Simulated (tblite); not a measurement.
# C₂H₁₁NSi₂: geometry relaxation (part 1 of 3)

- system: C₂H₁₁NSi₂, SMILES CCN[SiH2][SiH3]
- method: GFN2-xTB geometry optimisation, gas phase (tblite 0.8.0)

It belongs to a series of runs on one base structure; here: H on N replaced by C2H5.

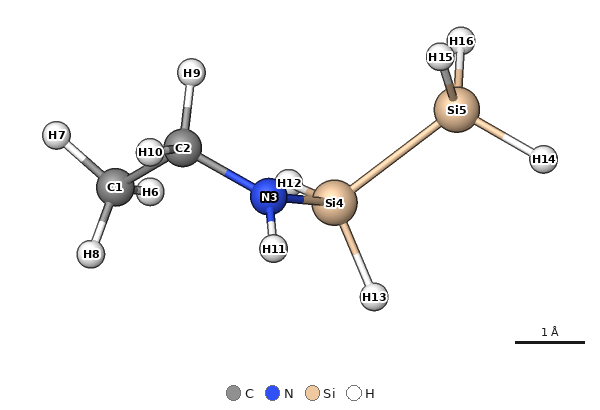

Fig. 1: The input geometry (ball-and-stick view, seen at an oblique angle; atoms are numbered from 1 in the order of the input). Bond lengths as drawn: C–C 1.50 Å, C–H 1.10 to 1.14 Å, C–N 1.43 Å, H–N 1.02 Å, H–Si 1.44 to 1.48 Å, N–Si 1.73 Å and Si–Si 2.25 Å.

**Results in brief**

| quantity | value |
| --- | --- |
| outcome | converged |
| total energy | −442.9853 eV |
| hardware | 1 CPU thread, shared host |
| wall time | 0.71 s |
| peak memory | 0.18 GiB |

**Input file**
```
{"job": {"kind": "relax", "xc": "GFN2-xTB", "basis": "xTB"}, "charge": 0, "multiplicity": 1}
C     -2.280000    -0.183600    -0.427700
C     -1.371000     0.360700     0.636800
N     -0.187200    -0.422400     0.842300
Si     0.898200    -0.629000    -0.495400
Si     2.723800     0.611000    -0.078400
H     -1.686000    -0.319100    -1.339600
H     -3.075300     0.623300    -0.546800
H     -2.740100    -1.111800    -0.040300
H     -1.151700     1.434700     0.434300
H     -1.947000     0.367000     1.599000
H     -0.239800    -1.151100     1.558900
H      0.385400    -0.352800    -1.814700
H      1.383100    -2.032000    -0.483500
H      3.905700    -0.184400     0.225900
H      2.412800     1.440100     1.109700
H      2.961500     1.558200    -1.192000
```

The first line tells a small driver script what to run in tblite; the rest is the geometry in Å.

Run as:
```bash
OMP_NUM_THREADS=1 python <driver script> task.json out
```

**Log**
```
step      E/eV     max force
  0    -442.41063    1.825
  1    -442.55161    0.779
  2    -442.61850    0.584
  3    -442.66311    0.592
  4    -442.70164    0.413
  5    -442.72610    0.471
  6    -442.74850    0.432
  7    -442.76511    0.360
  8    -442.77915    0.264
  9    -442.79006    0.234
 10    -442.79866    0.254
 11    -442.80631    0.233
 12    -442.81349    0.219
 13    -442.82016    0.179
 14    -442.82601    0.190
 15    -442.83113    0.160
 16    -442.83638    0.175
 17    -442.84189    0.204
 18    -442.84739    0.199
 19    -442.85278    0.174
 20    -442.85806    0.199
 21    -442.86400    0.192
 22    -442.87138    0.206
 23    -442.87874    0.222
 24    -442.88410    0.192
 25    -442.88779    0.139
 26    -442.89048    0.137
 27    -442.89326    0.153
 28    -442.89628    0.151
 29    -442.89854    0.161
 30    -442.89996    0.078
 31    -442.90078    0.080
 32    -442.90141    0.077
 33    -442.90214    0.083
 34    -442.90298    0.078
 35    -442.90412    0.091
 36    -442.90551    0.106
 37    -442.90691    0.096
 38    -442.90819    0.092
 39    -442.90951    0.077
 40    -442.91100    0.110
 41    -442.91274    0.137
 42    -442.91464    0.144
 43    -442.91652    0.138
 44    -442.91833    0.120
 45    -442.92006    0.114
 46    -442.92158    0.083
 47    -442.92298    0.105
 48    -442.92457    0.155
 49    -442.92654    0.180
 50    -442.92878    0.160
 51    -442.93103    0.097
 52    -442.93313    0.096
 53    -442.93512    0.113
 54    -442.93705    0.118
 55    -442.93849    0.122
 56    -442.93997    0.095
 57    -442.94106    0.077
 58    -442.94195    0.092
 59    -442.94286    0.088
 60    -442.94373    0.073
 61    -442.94442    0.069
 62    -442.94511    0.067
 63    -442.94600    0.081
 64    -442.94718    0.079
 65    -442.94844    0.074
 66    -442.94940    0.062
 67    -442.95009    0.059
 68    -442.95073    0.059
 69    -442.95149    0.053
 70    -442.95228    0.064
 71    -442.95300    0.063
 72    -442.95365    0.052
 73    -442.95420    0.048
 74    -442.95461    0.043
 75    -442.95492    0.033
 76    -442.95516    0.039
 77    -442.95543    0.043
 78    -442.95576    0.052
 79    -442.95620    0.071
 80    -442.95671    0.071
 81    -442.95726    0.070
 82    -442.95786    0.064
 83    -442.95855    0.063
 84    -442.95929    0.059
 85    -442.96009    0.066
 86    -442.96089    0.062
 87    -442.96164    0.055
 88    -442.96223    0.050
 89    -442.96266    0.049
 90    -442.96308    0.056
 91    -442.96376    0.062
 92    -442.96479    0.088
 93    -442.96594    0.095
 94    -442.96678    0.057
 95    -442.96719    0.036
 96    -442.96742    0.039
 97    -442.96772    0.042
 98    -442.96821    0.067
 99    -442.96898    0.095
100    -442.96987    0.099
101    -442.97047    0.064
102    -442.97118    0.061
103    -442.97158    0.054
104    -442.97192    0.054
105    -442.97231    0.054
106    -442.97297    0.062
107    -442.97385    0.071
108    -442.97500    0.073
109    -442.97626    0.066
110    -442.97728    0.068
111    -442.97795    0.072
112    -442.97837    0.081
113    -442.97893    0.065
114    -442.97951    0.042
115    -442.98060    0.063
116    -442.98100    0.055
117    -442.98134    0.033
118    -442.98146    0.027
119    -442.98160    0.024
120    -442.98173    0.033
121    -442.98191    0.037
122    -442.98214    0.040
123    -442.98243    0.042
124    -442.98272    0.040
125    -442.98301    0.034
126    -442.98326    0.032
127    -442.98343    0.035
128    -442.98354    0.023
129    -442.98362    0.021
130    -442.98368    0.022
131    -442.98374    0.023
132    -442.98385    0.024
133    -442.98392    0.026
134    -442.98404    0.026
135    -442.98413    0.028
136    -442.98424    0.027
137    -442.98434    0.020
138    -442.98443    0.026
139    -442.98454    0.032
140    -442.98467    0.029
141    -442.98481    0.026
142    -442.98496    0.032
143    -442.98507    0.022
144    -442.98515    0.021
145    -442.98521    0.013
146    -442.98525    0.013
147    -442.98527    0.013
148    -442.98530    0.010
149    -442.98532    0.012
150    -442.98534    0.009
```

**Trajectory as extended XYZ (Å, eV, eV/Å), 30 of the 151 frames kept, from step=0 to step=150**
```
16
Properties=species:S:1:pos:R:3:forces:R:3 step=0 energy=-442.41063
C    -2.2800   -0.1836   -0.4277   -1.1910   0.8550  -0.0070
C    -1.3710    0.3607    0.6368   -0.5140   0.4880   1.6820
N    -0.1872   -0.4224    0.8423    0.5460  -0.2580  -0.2470
Si    0.8982   -0.6290   -0.4954    0.3860  -0.9090   0.7080
Si    2.7238    0.6110   -0.0784    0.1250   1.0140   0.2320
H    -1.6860   -0.3191   -1.3396   -0.7680  -0.1260   0.2340
H    -3.0753    0.6233   -0.5468    0.7010  -1.2930  -0.3180
H    -2.7401   -1.1118   -0.0403    0.2220   0.4050  -0.6980
H    -1.1517    1.4347    0.4343    0.3740  -0.6510  -0.0490
H    -1.9470    0.3670    1.5990    0.3530   0.1060  -0.4520
H    -0.2398   -1.1511    1.5589   -0.2160   0.4850  -0.5870
H     0.3854   -0.3528   -1.8147   -0.3310  -0.0300  -0.4200
H     1.3831   -2.0320   -0.4835   -0.3850   0.0190  -0.0870
H     3.9057   -0.1844    0.2259    0.1580   0.0700  -0.0680
H     2.4128    1.4401    1.1097    0.3130  -0.0180  -0.1630
H     2.9615    1.5582   -1.1920    0.2280  -0.1570   0.2400
16
Properties=species:S:1:pos:R:3:forces:R:3 step=5 energy=-442.72610
C    -2.3054   -0.1504   -0.3931   -0.3850  -0.0760  -0.2610
C    -1.3818    0.3678    0.6895   -0.0230   0.0730  -0.0370
N    -0.1760   -0.4125    0.8160    0.0530  -0.1200   0.0470
Si    0.9446   -0.6709   -0.4787   -0.0820   0.0180  -0.0480
Si    2.7372    0.6702   -0.0577   -0.0260  -0.0560   0.0180
H    -1.7731   -0.3222   -1.3153    0.2130   0.0730  -0.1900
H    -3.0961    0.5586   -0.6018   -0.2080   0.1100   0.0840
H    -2.7430   -1.0960   -0.1110   -0.1770  -0.2440   0.1820
H    -1.0927    1.3886    0.4375    0.0550   0.1760   0.0240
H    -1.9353    0.3839    1.6379    0.2470   0.0550  -0.0420
H    -0.2679   -1.1308    1.5122   -0.0050  -0.2100  -0.0280
H     0.3621   -0.3771   -1.8108    0.0330  -0.1390   0.1710
H     1.3368   -2.0834   -0.4935   -0.1590  -0.1160  -0.0080
H     3.9179   -0.1531    0.2120    0.1110   0.1370  -0.0210
H     2.4580    1.4736    1.1257    0.1730   0.2060   0.1140
H     3.0072    1.5628   -1.1803    0.1820   0.1140  -0.0040
16
Properties=species:S:1:pos:R:3:forces:R:3 step=10 energy=-442.79866
C    -2.3526   -0.1562   -0.4076    0.1950   0.0420   0.1580
C    -1.3868    0.3687    0.6695    0.0710  -0.0760  -0.0490
N    -0.1866   -0.4317    0.8085   -0.0610  -0.0860  -0.0700
Si    0.9565   -0.6932   -0.4634    0.0290   0.1350  -0.0370
Si    2.7421    0.6967   -0.0422    0.0550  -0.0780  -0.0040
H    -1.7904   -0.3021   -1.3281   -0.1570   0.0090   0.0400
H    -3.1575    0.5502   -0.6003    0.0350  -0.0280   0.1170
H    -2.7789   -1.1161   -0.1091    0.0620   0.1480  -0.0060
H    -1.0660    1.3918    0.4357   -0.0930  -0.0970  -0.1800
H    -1.8789    0.4056    1.6440   -0.1330   0.0060  -0.0090
H    -0.2885   -1.1772    1.4777   -0.1360  -0.0620  -0.0470
H     0.3536   -0.4212   -1.7831    0.0490  -0.0280   0.0180
H     1.2736   -2.1279   -0.4980   -0.0080  -0.0160   0.0520
H     3.9526   -0.1001    0.2016    0.0120   0.0800   0.0170
H     2.5290    1.5340    1.1459    0.0810   0.0310  -0.0620
H     3.0712    1.5875   -1.1626   -0.0020   0.0180   0.0640
16
Properties=species:S:1:pos:R:3:forces:R:3 step=16 energy=-442.83638
C    -2.3632   -0.1517   -0.3920   -0.0650  -0.0330   0.0090
C    -1.3774    0.3595    0.6603   -0.0780  -0.0040  -0.1100
N    -0.2060   -0.4782    0.7912   -0.0670   0.1010   0.0770
Si    0.9715   -0.6881   -0.4587   -0.0260  -0.0890   0.1480
Si    2.7646    0.7000   -0.0333    0.0450   0.1010   0.0130
H    -1.8453   -0.2852   -1.3391   -0.0860   0.0090   0.0460
H    -3.1769    0.5554   -0.5352    0.0020   0.0000   0.0450
H    -2.7801   -1.1084   -0.0882   -0.0060  -0.0390  -0.0100
H    -1.0656    1.3672    0.3635    0.1210  -0.0610   0.0900
H    -1.8854    0.4243    1.6312    0.1070   0.0620  -0.0890
H    -0.3600   -1.2417    1.4308   -0.0360  -0.0390  -0.1160
H     0.3705   -0.4484   -1.7769    0.0210   0.0720  -0.1210
H     1.2412   -2.1368   -0.4724    0.1140   0.0460   0.0470
H     3.9980   -0.0519    0.2086    0.0330  -0.0610   0.0200
H     2.6027    1.5807    1.1326   -0.0270  -0.0420  -0.0090
H     3.1038    1.6123   -1.1336   -0.0520  -0.0220  -0.0390
16
Properties=species:S:1:pos:R:3:forces:R:3 step=21 energy=-442.86400
C    -2.3977   -0.1572   -0.3758   -0.0040   0.0420  -0.0360
C    -1.3796    0.3547    0.6348    0.1150   0.0580   0.1140
N    -0.2267   -0.4937    0.7984    0.0970  -0.1490  -0.0690
Si    0.9778   -0.6851   -0.4336    0.1050   0.0400  -0.0850
Si    2.7959    0.7119   -0.0248   -0.0970  -0.0520   0.0060
H    -1.9293   -0.2727   -1.3464    0.0220  -0.0060  -0.0960
H    -3.2053    0.5637   -0.4614   -0.1260  -0.0850  -0.0110
H    -2.7879   -1.1251   -0.0715   -0.0730   0.0310   0.0380
H    -1.0124    1.3323    0.3213   -0.0220   0.1220  -0.0630
H    -1.8718    0.4700    1.6044    0.0060   0.0640   0.0850
H    -0.4512   -1.3135    1.3415   -0.0190  -0.0500  -0.0530
H     0.4140   -0.4435   -1.7897    0.0880  -0.0140   0.1700
H     1.2745   -2.1309   -0.4238    0.0720   0.0950   0.0220
H     4.0399   -0.0353    0.2221   -0.0930   0.0040  -0.0370
H     2.6480    1.6075    1.1285   -0.0390  -0.0250   0.0400
H     3.1042    1.6258   -1.1355   -0.0320  -0.0760  -0.0240
16
Properties=species:S:1:pos:R:3:forces:R:3 step=26 energy=-442.89048
C    -2.4194   -0.1504   -0.3628    0.0110   0.0170   0.0560
C    -1.3607    0.3634    0.6235   -0.0610  -0.0120  -0.0750
N    -0.2362   -0.5305    0.7857   -0.1020   0.0500  -0.0760
Si    1.0064   -0.6755   -0.4134   -0.0410   0.0230   0.0170
Si    2.7980    0.7186   -0.0135    0.0150   0.0270   0.0400
H    -1.9991   -0.2617   -1.3611    0.0150   0.0370   0.0940
H    -3.2567    0.5415   -0.4065    0.0220   0.0530  -0.0280
H    -2.8059   -1.1200   -0.0489    0.0980   0.0290   0.0490
H    -0.9714    1.3272    0.2813   -0.0330  -0.0590  -0.0460
H    -1.8411    0.5277    1.5964    0.0760  -0.0400   0.0060
H    -0.5245   -1.3834    1.2420    0.0020  -0.0130  -0.0220
H     0.4754   -0.4334   -1.7682   -0.0140  -0.0280  -0.0390
H     1.3460   -2.0986   -0.3755    0.0770  -0.1120  -0.0010
H     4.0387   -0.0316    0.2212   -0.0350  -0.0040  -0.0240
H     2.6594    1.6111    1.1379   -0.0260   0.0430   0.0630
H     3.0834    1.6045   -1.1496   -0.0020  -0.0140  -0.0130
16
Properties=species:S:1:pos:R:3:forces:R:3 step=31 energy=-442.90078
C    -2.4378   -0.1400   -0.3476   -0.0190  -0.0040   0.0030
C    -1.3615    0.3675    0.6102    0.0330  -0.0040   0.0130
N    -0.2601   -0.5546    0.7567    0.0460  -0.0090  -0.0220
Si    1.0169   -0.6789   -0.4029    0.0240  -0.0670  -0.0370
Si    2.7973    0.7327    0.0047   -0.0410   0.0110   0.0080
H    -2.0294   -0.2450   -1.3493    0.0130  -0.0040   0.0040
H    -3.2801    0.5459   -0.3820    0.0030   0.0220   0.0130
H    -2.7934   -1.1144   -0.0202   -0.0370  -0.0160   0.0080
H    -0.9602    1.3134    0.2401    0.0150   0.0130   0.0140
H    -1.8080    0.5479    1.5957    0.0130   0.0110  -0.0040
H    -0.5652   -1.4181    1.1816   -0.0250   0.0290  -0.0010
H     0.5022   -0.4429   -1.7660    0.0040  -0.0450  -0.0480
H     1.3921   -2.1019   -0.3515    0.0010   0.0440   0.0010
H     4.0352   -0.0260    0.2154   -0.0050  -0.0030   0.0210
H     2.6668    1.6301    1.1576   -0.0080   0.0050  -0.0110
H     3.0776    1.5933   -1.1538   -0.0170   0.0150   0.0380
16
Properties=species:S:1:pos:R:3:forces:R:3 step=36 energy=-442.90551
C    -2.4467   -0.1357   -0.3342    0.0410   0.0280  -0.0070
C    -1.3496    0.3691    0.6033   -0.0100   0.0250   0.0040
N    -0.2580   -0.5668    0.7320   -0.0390   0.0070   0.0310
Si    1.0254   -0.6937   -0.4201   -0.0640   0.0850   0.0010
Si    2.7809    0.7379    0.0176    0.0230  -0.0280  -0.0160
H    -2.0400   -0.2404   -1.3366   -0.0460  -0.0360  -0.0280
H    -3.2838    0.5582   -0.3626    0.0240  -0.0160   0.0160
H    -2.8037   -1.1102   -0.0021   -0.0110   0.0640  -0.0080
H    -0.9482    1.3118    0.2264    0.0220   0.0110  -0.0210
H    -1.7791    0.5597    1.5941    0.0210  -0.0130   0.0290
H    -0.5922   -1.4218    1.1511    0.0720  -0.0470  -0.0160
H     0.5198   -0.4759   -1.7925    0.0250  -0.0550  -0.0090
H     1.4250   -2.1001   -0.3392    0.0070  -0.0880  -0.0040
H     4.0211   -0.0226    0.2240   -0.0280   0.0220   0.0280
H     2.6595    1.6419    1.1650   -0.0330  -0.0090   0.0110
H     3.0623    1.5977   -1.1376   -0.0040   0.0510  -0.0100
16
Properties=species:S:1:pos:R:3:forces:R:3 step=41 energy=-442.91274
C    -2.4472   -0.1202   -0.3218   -0.0440  -0.0020   0.0060
C    -1.3329    0.3764    0.5991    0.0060  -0.0470  -0.0250
N    -0.2558   -0.5775    0.7111    0.0540  -0.0020  -0.0140
Si    1.0220   -0.7073   -0.4438    0.1150  -0.0730   0.0140
Si    2.7577    0.7435    0.0247   -0.0150   0.0580  -0.0300
H    -2.0657   -0.2493   -1.3323   -0.0090   0.0380   0.0180
H    -3.2782    0.5779   -0.3372   -0.0070   0.0880  -0.0360
H    -2.8242   -1.0825    0.0193    0.0330  -0.0190   0.0570
H    -0.9251    1.3136    0.2096    0.0080  -0.0480   0.0270
H    -1.7361    0.5696    1.6015   -0.0250   0.0150  -0.0410
H    -0.5925   -1.4392    1.1139    0.0040  -0.0210   0.0000
H     0.5470   -0.5495   -1.8362    0.0000  -0.0140   0.0280
H     1.4527   -2.1137   -0.3310   -0.0590   0.0720   0.0020
H     3.9962   -0.0108    0.2509    0.0000   0.0110   0.0030
H     2.6322    1.6492    1.1741   -0.0640  -0.0550  -0.0090
H     3.0424    1.6288   -1.1133    0.0020  -0.0020   0.0000
16
Properties=species:S:1:pos:R:3:forces:R:3 step=47 energy=-442.92298
C    -2.4611   -0.0920   -0.2953    0.0300   0.0100  -0.0110
C    -1.2998    0.3720    0.5821    0.0330   0.0200   0.0170
N    -0.2416   -0.6071    0.6652   -0.0310  -0.0360  -0.0180
Si    1.0505   -0.7346   -0.4750   -0.0740  -0.0740   0.0090
Si    2.7206    0.7682    0.0255   -0.0170  -0.0050  -0.0010
H    -2.1171   -0.2447   -1.3152    0.0090  -0.0260  -0.0100
H    -3.2638    0.6422   -0.3052    0.0300  -0.0210   0.0430
H    -2.8458   -1.0372    0.0844   -0.0590   0.0310  -0.0310
H    -0.8777    1.2961    0.1824    0.0340   0.0070  -0.0310
H    -1.6734    0.5877    1.5915    0.0140  -0.0380   0.0150
H    -0.5918   -1.4767    1.0420   -0.0130   0.0400  -0.0060
H     0.6002   -0.6689   -1.8838   -0.0020   0.0500   0.0270
H     1.4928   -2.1256   -0.3063    0.0050  -0.0190   0.0300
H     3.9503    0.0175    0.2902    0.0840   0.0240  -0.0250
H     2.5417    1.6341    1.1934   -0.0760   0.0130   0.0250
H     3.0084    1.6780   -1.0872    0.0310   0.0250  -0.0340
16
Properties=species:S:1:pos:R:3:forces:R:3 step=52 energy=-442.93313
C    -2.4697   -0.0638   -0.2690   -0.0320   0.0400  -0.0090
C    -1.2599    0.3663    0.5582   -0.0330  -0.0380   0.0000
N    -0.2454   -0.6557    0.6101    0.0240   0.0050   0.0500
Si    1.0749   -0.7793   -0.4900    0.0520   0.0390   0.0010
Si    2.6923    0.7909    0.0253   -0.0020  -0.0600   0.0050
H    -2.1770   -0.2401   -1.3009   -0.0090  -0.0260   0.0010
H    -3.2396    0.7012   -0.2422   -0.0240   0.0730  -0.0450
H    -2.8938   -0.9811    0.1390    0.0540   0.0090  -0.0390
H    -0.8092    1.2685    0.1352   -0.0540  -0.0320   0.0210
H    -1.6041    0.5959    1.5754    0.0900   0.0170   0.0280
H    -0.6280   -1.5193    0.9619   -0.0290  -0.0380   0.0340
H     0.6538   -0.7476   -1.9073    0.0060   0.0280  -0.0110
H     1.5316   -2.1538   -0.2543    0.0220  -0.0350   0.0000
H     3.9492    0.0796    0.3073   -0.0180   0.0880  -0.0170
H     2.4220    1.6200    1.2104   -0.0080  -0.0270  -0.0890
H     2.9952    1.7270   -1.0705   -0.0400  -0.0450   0.0710
16
Properties=species:S:1:pos:R:3:forces:R:3 step=57 energy=-442.94106
C    -2.4753   -0.0335   -0.2539    0.0220  -0.0110   0.0160
C    -1.2331    0.3564    0.5466    0.0090   0.0070   0.0090
N    -0.2397   -0.6881    0.5793   -0.0420  -0.0460   0.0010
Si    1.0942   -0.8138   -0.5053   -0.0310  -0.0670   0.0220
Si    2.6610    0.7919    0.0239   -0.0100  -0.0130  -0.0040
H    -2.2092   -0.2439   -1.2880   -0.0030   0.0600   0.0220
H    -3.2151    0.7634   -0.2213    0.0380  -0.0110  -0.0550
H    -2.9192   -0.9325    0.1692   -0.0250  -0.0130   0.0160
H    -0.7774    1.2489    0.1122    0.0180  -0.0020   0.0000
H    -1.5317    0.5968    1.5757   -0.0110   0.0090   0.0060
H    -0.6410   -1.5473    0.9268    0.0210   0.0200  -0.0090
H     0.6905   -0.8022   -1.9290    0.0160   0.0070   0.0090
H     1.5634   -2.1797   -0.2257    0.0000   0.0270  -0.0400
H     3.9411    0.1425    0.3186    0.0510   0.0120   0.0350
H     2.3151    1.5963    1.2009    0.0090   0.0200  -0.0090
H     2.9687    1.7537   -1.0416   -0.0620   0.0020  -0.0180
16
Properties=species:S:1:pos:R:3:forces:R:3 step=62 energy=-442.94511
C    -2.4757   -0.0153   -0.2372   -0.0040   0.0190  -0.0250
C    -1.2134    0.3504    0.5418    0.0020  -0.0120   0.0010
N    -0.2447   -0.7182    0.5552    0.0140   0.0130  -0.0050
Si    1.1017   -0.8461   -0.5117    0.0060   0.0580  -0.0040
Si    2.6402    0.7862    0.0250    0.0160   0.0230   0.0220
H    -2.2292   -0.2293   -1.2742    0.0430  -0.0370  -0.0110
H    -3.1897    0.8038   -0.2181   -0.0170   0.0070   0.0450
H    -2.9412   -0.8999    0.1967    0.0000   0.0490  -0.0150
H    -0.7483    1.2324    0.0949    0.0290  -0.0230   0.0080
H    -1.4863    0.6034    1.5758   -0.0120  -0.0190  -0.0100
H    -0.6551   -1.5721    0.9007   -0.0170  -0.0120   0.0060
H     0.7232   -0.8366   -1.9432    0.0010  -0.0110   0.0240
H     1.5943   -2.1947   -0.2172   -0.0080  -0.0630  -0.0210
H     3.9456    0.1900    0.3387   -0.0290   0.0250   0.0140
H     2.2485    1.5870    1.1913    0.0250   0.0030   0.0040
H     2.9224    1.7679   -1.0300   -0.0500  -0.0220  -0.0340
```

Hardware: one thread of Arm Neoverse V2. The machine was shared with other jobs.
